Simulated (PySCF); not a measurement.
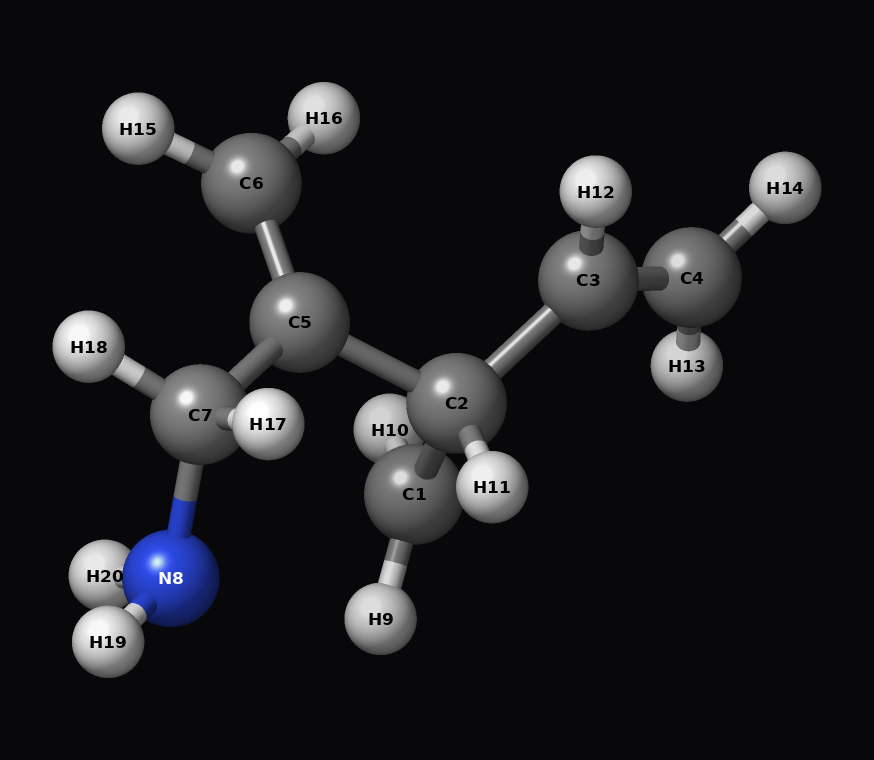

Charge 0, doublet. The computed structure is the end point of a GFN2-xTB optimisation. No frequency run is at hand to confirm it as a minimum. Properties computed with UKS B3LYP, pcH-1 on C H N, non-relativistic (PySCF 2.14.0).

Give the isotropic hyperfine couplings (Fermi-contact term alone) of C1, C2, C3, C4, C5, C6, C7, N8, H9, H10, H11, H12, H13, H14, H15, H16, H17, H18, H19, H20.

```tsv
atom	isotope	a_iso (MHz)
C1	13C	91.3
C2	13C	−26.6
C3	13C	23.6
C4	13C	4.8
C5	13C	54.4
C6	13C	5.3
C7	13C	−0.9
N8	14N	3.2
H9	1H	−61.6
H10	1H	−57.8
H11	1H	11.6
H12	1H	0.6
H13	1H	−0.1
H14	1H	0.0
H15	1H	−0.8
H16	1H	−3.6
H17	1H	−2.6
H18	1H	6.5
H19	1H	3.4
H20	1H	0.1
```

Time and hardware: the PySCF run behind this (20 atoms in its input) took 99 s of wall time on one thread of Arm Neoverse V1, with a peak memory of 1.1 GiB. The host was shared with other jobs.
